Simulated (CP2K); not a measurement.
# CH3FOSi (SMILES O=C[SiH2]F) at GFN2-xTB

What is the vertical electron affinity of CH3FOSi at GFN2-xTB? 

The calculation is run with CP2K 2026.2.

3 further runs of the same task are left out: 1 that didn't finish, 2 set aside as unsound or not needed.

### 1 The structure to begin with

CH3FOSi has 7 atoms, charge 0, and is taken as a singlet. As SMILES, `O=C[SiH2]F`. The shape is that of a GFN2-xTB optimisation. This is one conformer, not always the lowest.

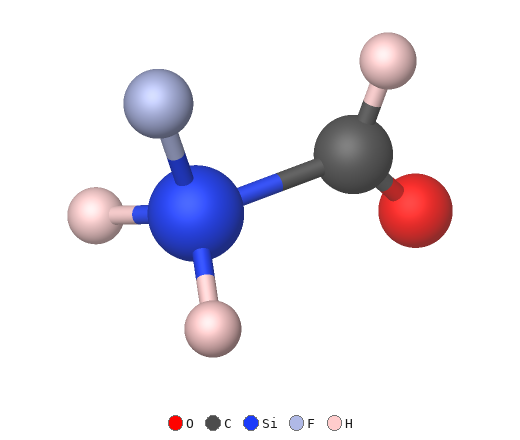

Viewed from a chosen angle; oxygen red, carbon dark grey, silicon blue, fluorine light blue, hydrogen pink.

### 2 The energy at GFN2-xTB

mol.inp

```
&GLOBAL
   PROJECT_NAME mol
   RUN_TYPE ENERGY
   PRINT_LEVEL MEDIUM
&END GLOBAL

&FORCE_EVAL
   METHOD QS
   &DFT
      &QS
         METHOD XTB
         EPS_DEFAULT 1.0E-10
         &XTB
            GFN_TYPE TBLITE
            &TBLITE
               METHOD GFN2
            &END TBLITE
            CHECK_ATOMIC_CHARGES F
         &END XTB
      &END QS
      &POISSON
         PERIODIC NONE
         POISSON_SOLVER ANALYTIC
      &END POISSON
      &SCF
         SCF_GUESS ATOMIC
         EPS_SCF 1.0E-07
         MAX_SCF 150
         ADDED_MOS 2
         &DIAGONALIZATION
            ALGORITHM STANDARD
         &END DIAGONALIZATION
         &MIXING
            METHOD DIRECT_P_MIXING
            ALPHA 0.4
         &END MIXING
      &END SCF
      &PRINT
         &MOMENTS
            PERIODIC F
            REFERENCE COM
            MAX_MOMENT 1
         &END MOMENTS
         &MO ON
            ENERGIES T
            OCCUPATION_NUMBERS T
            NDIGITS 6
            &EACH
               QS_SCF 0
            &END EACH
            ADD_LAST NUMERIC
         &END MO
         &HIRSHFELD OFF
         &END HIRSHFELD
      &END PRINT
   &END DFT
   &SUBSYS
      &CELL
         ABC 14.3 15.3 14.4
         PERIODIC NONE
      &END CELL
      &COORD
         O      0.598050    -1.848110     0.813710
         C      0.182340    -1.119540    -0.050300
         Si    -0.090980     0.768670     0.145740
         F     -0.611650     1.221070    -1.310700
         H     -0.068220    -1.551510    -1.045970
         H     -1.168040     1.058750     1.074230
         H      1.158500     1.470690     0.373290
      &END COORD
      &TOPOLOGY
         &CENTER_COORDINATES
         &END CENTER_COORDINATES
      &END TOPOLOGY
   &END SUBSYS
&END FORCE_EVAL
```

Launch:

```sh
$ OMP_NUM_THREADS=1 cp2k.psmp -i mol.inp -o mol.out
```

Standard output:

```text
CP2K| version string:                                       CP2K version 2026.2
[...]
 GLOBAL| Method name                                                        CP2K
[...]
 GLOBAL| Run type                                                         ENERGY
[...]
                             - Atoms:                                          7
[...]
                             - Spherical basis functions:                     24
[...]
 Number of electrons:                                                         24
[...]
  *** SCF run converged in    21 steps ***
[...]
  Fermi energy:                                                -0.33458391442675
[...]
 TB_DIPOLE| Moment [Debye]         -0.27318879       1.95837119       0.36603400
 TB_DIPOLE| Derivative [a.u.]       0.00000000       0.00000000       0.00000000
[...]
 ENERGY| Total FORCE_EVAL ( QS ) energy [hartree]            -14.216438447133694
[...]
```

It took 1.3 s on 1 thread of Intel Xeon Platinum 8259CL at 2.50GHz (Skylake/Cascade Lake), shared host; peak memory 0.19 GiB.

### 3 The doublet anion at the same level

molecule.inp

```
&GLOBAL
 PROJECT_NAME molecule
 RUN_TYPE ENERGY
 PRINT_LEVEL MEDIUM
&END
&FORCE_EVAL
 METHOD QS
 &DFT
  CHARGE -1
  MULTIPLICITY 2
  UKS T
  &QS
   METHOD XTB
   EPS_DEFAULT 1.0E-10
   &XTB
    GFN_TYPE TBLITE
    &TBLITE
     METHOD GFN2
    &END
    CHECK_ATOMIC_CHARGES F
   &END
  &END
  &POISSON
   PERIODIC NONE
   POISSON_SOLVER ANALYTIC
  &END
  &SCF
   SCF_GUESS ATOMIC
   EPS_SCF 1.0E-07
   MAX_SCF 150
   ADDED_MOS 8
   &DIAGONALIZATION
    ALGORITHM STANDARD
   &END
   &MIXING
    METHOD DIRECT_P_MIXING
    ALPHA 0.4
   &END
   &SMEAR ON
    METHOD FERMI_DIRAC
    ELECTRONIC_TEMPERATURE [K] 300
   &END
  &END
  &PRINT
   &MOMENTS
    PERIODIC F
    REFERENCE COM
    MAX_MOMENT 1
   &END
   &MO ON
    ENERGIES T
    OCCUPATION_NUMBERS T
    NDIGITS 6
    &EACH
     QS_SCF 0
    &END
    ADD_LAST NUMERIC
   &END
   &HIRSHFELD OFF
   &END
  &END
 &END
 &SUBSYS
  &CELL
   ABC 14.3 15.3 14.4
   PERIODIC NONE
  &END
  &COORD
   O      0.598050    -1.848110     0.813710
   C      0.182340    -1.119540    -0.050300
   Si    -0.090980     0.768670     0.145740
   F     -0.611650     1.221070    -1.310700
   H     -0.068220    -1.551510    -1.045970
   H     -1.168040     1.058750     1.074230
   H      1.158500     1.470690     0.373290
  &END
  &TOPOLOGY
   &CENTER_COORDINATES
   &END
  &END
 &END
&END
```

Launch:

```sh
$ OMP_NUM_THREADS=1 cp2k.psmp molecule.inp > molecule.out
```

Standard output:

```text
CP2K| version string:                                       CP2K version 2026.2
[...]
 GLOBAL| Method name                                                        CP2K
[...]
 GLOBAL| Run type                                                         ENERGY
[...]
                             - Atoms:                                          7
[...]
                             - Spherical basis functions:                     24
[...]
 Number of electrons:                                                         13
[...]
  *** SCF run converged in    26 steps ***
[...]
  Fermi energy:                                                -0.01915820777912
[...]
 TB_DIPOLE| Moment [Debye]         -0.86678853       3.47362565      -0.72982932
 TB_DIPOLE| Derivative [a.u.]       0.00000000       0.00000000       0.00000000
[...]
 ENERGY| Total FORCE_EVAL ( QS ) energy [hartree]            -14.379218539031722
[...]
```

Wall time 1.5 s (1 thread of Intel Xeon Platinum 8259CL at 2.50GHz (Skylake/Cascade Lake), shared host); peak memory 0.19 GiB.

### 4 Outcome

At GFN2-xTB:

| quantity | value |
| --- | --- |
| singlet CH3FOSi: total energy | -14.21644 Eh |
| singlet CH3FOSi: dipole moment (from atomic charges alone) | 2.01 D |
| singlet CH3FOSi: HOMO energy | -10.63 eV |
| singlet CH3FOSi: LUMO energy | -8.21 eV |
| singlet CH3FOSi: HOMO–LUMO gap | 2.43 eV |
| doublet anion: total energy | -14.37922 Eh |
| doublet anion: HOMO energy (highest over α and β) | -0.72 eV |
| doublet anion: LUMO energy (lowest over α and β) | -0.32 eV |
| vertical electron affinity (to the doublet anion) | 4.429 eV |

In words: At fixed nuclei the extra electron is bound by 4.43 eV (102 kcal/mol). A minimal valence basis can't be trusted even for the sign of an electron affinity. xTB total energies overstate such differences by several eV unless an empirical shift is taken off; none is applied here. The dipole (singlet CH3FOSi) comes from point charges on the atoms alone, without atomic dipoles, so it is partial.
